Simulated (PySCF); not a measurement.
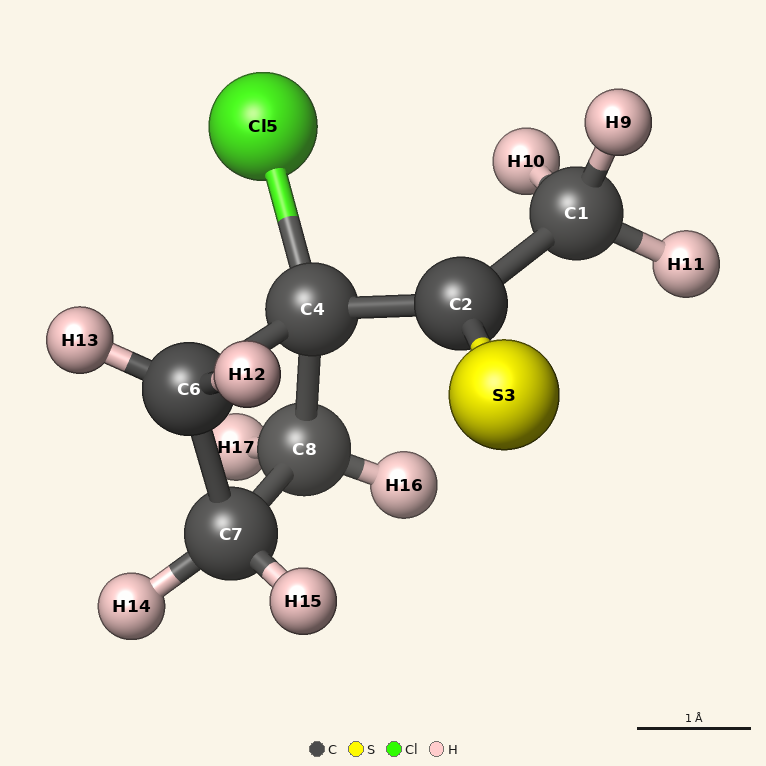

Atoms carry their numbers in the input. Geometry: a frame of a GFN2-xTB molecular-dynamics simulation, not a minimum.

Which atoms are bonded, and how long are the bonds? Leave out bonds to hydrogen.

```json
{"bond": "C1–C2", "length (Å)": "1.555", "order": "single"}
{"bond": "C2–S3", "length (Å)": "1.505", "order": "double"}
{"bond": "C2–C4", "length (Å)": "1.474", "order": "single"}
{"bond": "C4–Cl5", "length (Å)": "1.849", "order": "single"}
{"bond": "C4–C6", "length (Å)": "1.576", "order": "single"}
{"bond": "C4–C8", "length (Å)": "1.607", "order": "single"}
{"bond": "C6–C7", "length (Å)": "1.580", "order": "single"}
{"bond": "C7–C8", "length (Å)": "1.452", "order": "single"}
```

Run time: the PBE0/pcSseg-1 NMR shielding run behind this (17 atoms in its input) took 83 s on one thread (processor not recorded).
